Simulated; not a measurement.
# 2H-VS₂ monolayer: how its atoms lie

2H-VS₂ monolayer; a = 3.142 Å in the plane. Cell and atoms were relaxed with PBE with D3(BJ) dispersion.

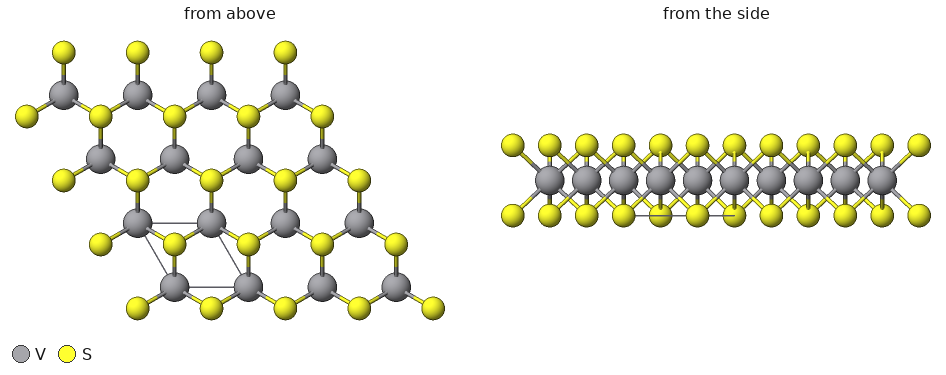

From bottom to top the planes hold S, V, S, and the layer measures 2.98 Å from the lowest to the highest nuclei. Around each V lie six S, at the corners of a trigonal prism, 2.35 Å away. Seen from above, the lower neighbours of V hide right under the upper ones, as in any trigonal prism that stands upright.

Run time: 59 s on 2 threads of Arm Neoverse V2, shared host (cell relaxation, PBE-D3(BJ), spin-polarised, VS2, 3 atoms, k-mesh 12×12×1, cutoff 420 eV).
